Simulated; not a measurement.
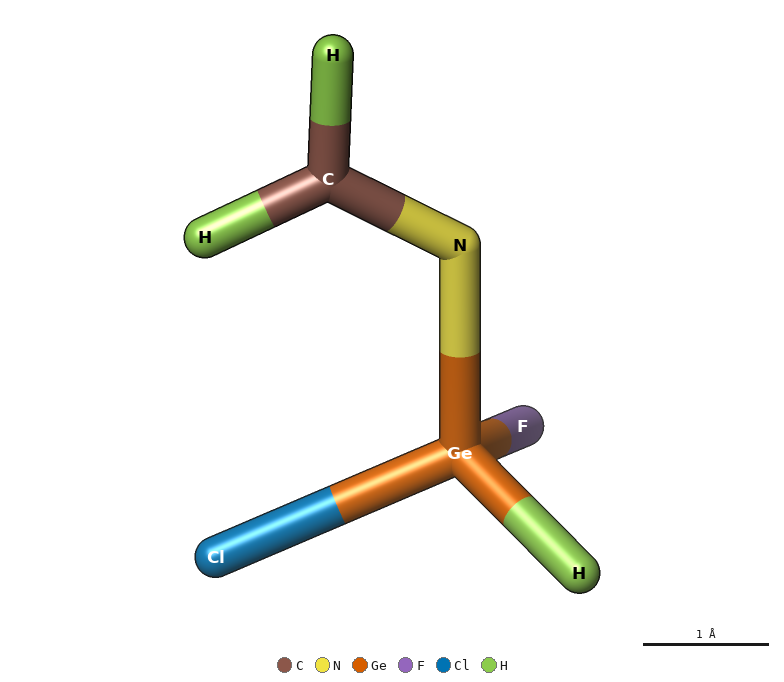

The picture shows the input geometry.

Input:

```yaml
crystal:
  periodic: [false, false, false]
  atoms:
    - {symbol: C, position_ang: [0.511852, 0.804158, 1.230671]}
    - {symbol: N, position_ang: [-0.182228, 0.966334, 0.191805]}
    - {symbol: Ge, position_ang: [-0.401729, -0.389204, -1.024197]}
    - {symbol: F, position_ang: [-2.085103, -0.761955, -1.020743]}
    - {symbol: Cl, position_ang: [0.603908, -2.186875, -0.422647]}
    - {symbol: H, position_ang: [0.616251, 1.637158, 1.933832]}
    - {symbol: H, position_ang: [1.033079, -0.124790, 1.499589]}
    - {symbol: H, position_ang: [-0.003829, -0.001826, -2.444110]}
basis:
  gaussian: {orbitals: "6-31G*"}
hamiltonian: {xc: {name: revPBE}, dispersion: d4}
md: {timestep: 1 fs, n_steps: 20, ensemble: nvt_nose_hoover, temperature: 500, initial_velocities: maxwell_boltzmann, seed: 809}
```

It was started with:

```sh
dft run in.yaml --threads 4 --pin off --events-out ev --progress --plain --max-ram 10444MiB
```

What the program printed (its end):

```
mean field -74318.49472395 eV, -2731.1543062203 hartree, gradient 1.8e-5 eV, S^2 0.000000; 1 other end points of the search recorded, 0 dependent functions left out
the calculation of the forces begins
reference -74318.49477151 eV, -2731.1543079678 hartree; 37, 37 occupied and 68, 68 virtual orbitals, 1189 factors
md step    20: t =    20.00 fs  T =   314.9 K  F+E_penalty+E_count = -74319.03171353 eV  E_kin = 0.244257 eV  conserved = -74318.79062031 eV  (30 SCF iters, 3 dispersion substeps)
Total energy: -74319.03176109 eV, -2731.1740419709 hartree
Atom 0 at     0.570202     0.845654     1.267327 Å, force     1.700341     0.404263     2.024346 eV/Å
Atom 1 at    -0.193843     1.021891     0.286106 Å, force    -1.263978    -0.653900    -2.085508 eV/Å
Atom 2 at    -0.395559    -0.362812    -1.053852 Å, force    -0.358374     0.145361     0.823946 eV/Å
Atom 3 at    -2.086275    -0.865079    -1.026991 Å, force     0.225789     0.321792    -0.014085 eV/Å
Atom 4 at     0.572935    -2.229884    -0.407589 Å, force     0.206238     0.181345    -0.152096 eV/Å
Atom 5 at     0.564678     1.729084     2.019498 Å, force     0.341932    -1.320876    -0.585586 eV/Å
Atom 6 at     1.306367    -0.031638     1.451944 Å, force    -0.989959     0.969654    -0.059115 eV/Å
Atom 7 at    -0.092634     0.101236    -2.504344 Å, force     0.138012    -0.047639     0.048098 eV/Å
Dipole moment:     0.428336     0.333893     0.046705 e Å
```

Self-consistency was reached.

Cost: the run behind this (8 atoms in its input) took 15 s on 4 threads of Intel Xeon 6975P-C. The host was shared, and the program was a development build.
